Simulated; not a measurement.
## Electronic structure of BClF₃HSi in real space

Input

```
crystal:
  periodic: [false, false, false]
  atoms:
    - {symbol: F, position_ang: [0.162028, -1.080473, 1.685778]}
    - {symbol: Si, position_ang: [0.077635, -0.824831, 0.130561]}
    - {symbol: F, position_ang: [-1.161360, -1.643800, -0.411374]}
    - {symbol: F, position_ang: [1.378189, -1.448387, -0.516757]}
    - {symbol: B, position_ang: [-0.092403, 1.119276, -0.349061]}
    - {symbol: Cl, position_ang: [-0.136912, 2.317371, 0.893465]}
    - {symbol: H, position_ang: [-0.165977, 1.492846, -1.478311]}
basis:
  gaussian: {orbitals: def2-TZVPP}
hamiltonian: {xc: pbe0, dispersion: d4}
output: {orbitals: {seedname: orbitals}}
```

Command:

```sh
dft run in.yaml --threads 4 --pin off --events-out ev --progress --plain --max-ram 10444MiB
```

Geometry: PBE0-D4/def2-TZVP.

The calculation used RKS PBE0-D4/def2-TZVPP.

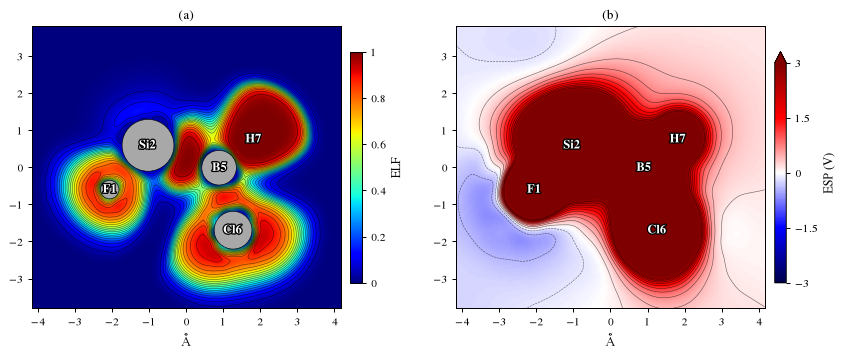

Figure 1. (a) ELF; (b) electrostatic potential on the plane of atoms F1, Si2 and B5. Grey discs cover the atomic cores in the ELF map.

### Read the bonding off the picture.

- The section cuts through F, Si, B, Cl and H sites.
- Si–F (1.58 Å): the ELF peaks at about 0.85 in the valence shell of F, 0.6 Å from its nucleus, and is about 0.55 at the midpoint.
- B–Cl (1.73 Å): the ELF peaks at about 0.90 between the atoms: a shared but strongly polarised pair.
- Si–B (2.01 Å): the ELF peaks at about 1 between the atoms; a covalent bond.
- B–H (1.19 Å): the ELF climbs to about 1 towards the hydrogen, as it does in any bond to H; a covalent bond by its length.
- The ELF also peaks beside Cl6 and F1, away from the bonds: lone-pair regions.
- In this plane, outside the dense part of the molecule, the potential is most negative (−0.7 V) near F1.

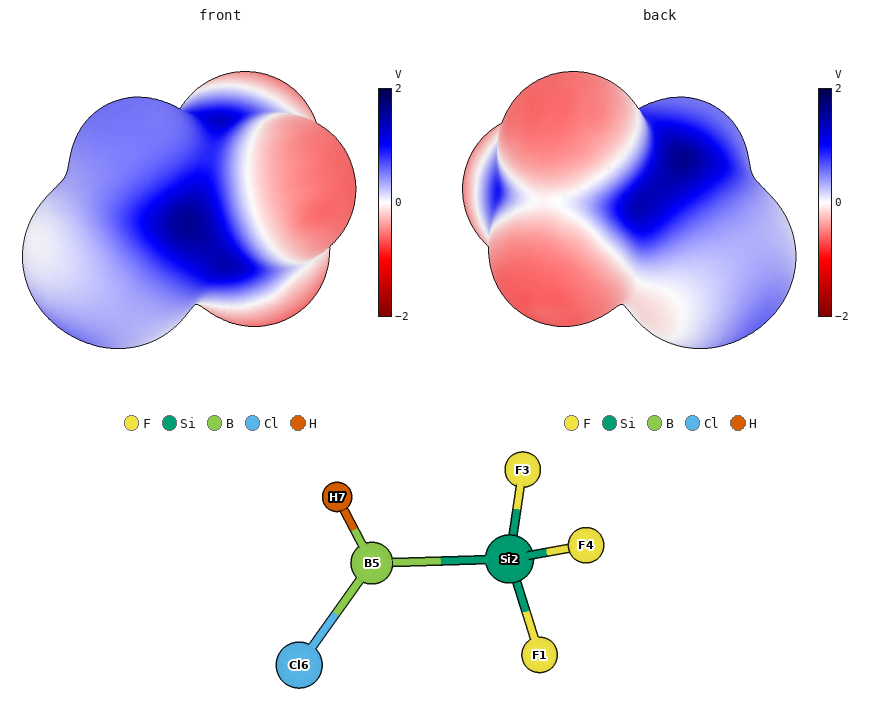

Figure 2. The electrostatic potential painted on the density surface at 0.001 e/bohr³, seen from the front and from behind; red is negative and blue positive. The bare structure is drawn below in the same view.

### Where is the surface potential most negative and most positive?

The most negative region (about −0.6 V) lies over F1, F3 and F4, the most positive (about +1.6 V) over B5. Cl6 shows a σ-hole: about +0.6 V at the tip opposite its bond, against about +0.2 V on its flanks.

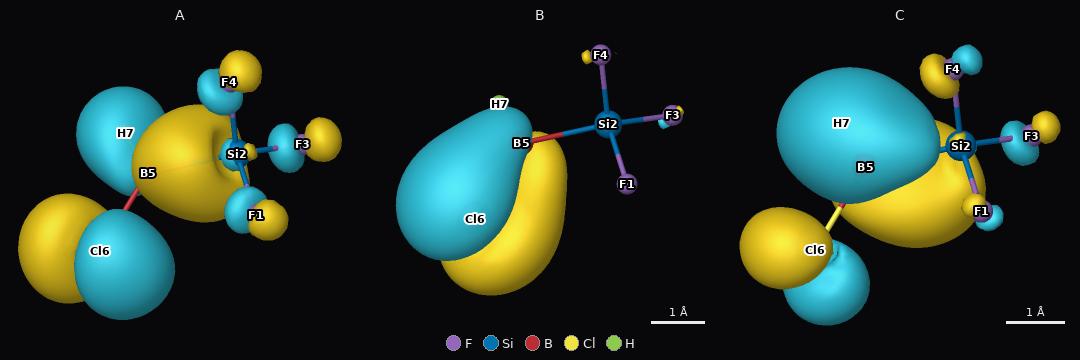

Figure 3. Three frontier orbitals at ±0.1 Å⁻³ᐟ² (yellow and cyan are the two phases), in no order.

### Which picture is the HOMO−1, the HOMO and the LUMO?

B is the HOMO−1 (−10.82 eV). It lies mainly on Cl6 (about 85 %) and B5 (about 15 %); largely a lone pair of Cl6. A is the HOMO (−8.78 eV). Its weight (Hirshfeld) is mainly on Cl6 (about 45 %), B5 (about 20 %), Si2 (about 15 %) and H7 (about 10 %). C is the LUMO (−2.98 eV). It lies mainly on B5 (about 55 %), Cl6 (about 20 %) and Si2 (about 15 %).

### What is the HOMO–LUMO gap?

5.80 eV between the orbital energies.

Time and hardware: the PBE0-D4/def2-TZVPP single point behind this (7 atoms in its input) took 4 s (wall time) on 4 threads of Arm Neoverse N1. The host was shared, and the program was a development build.
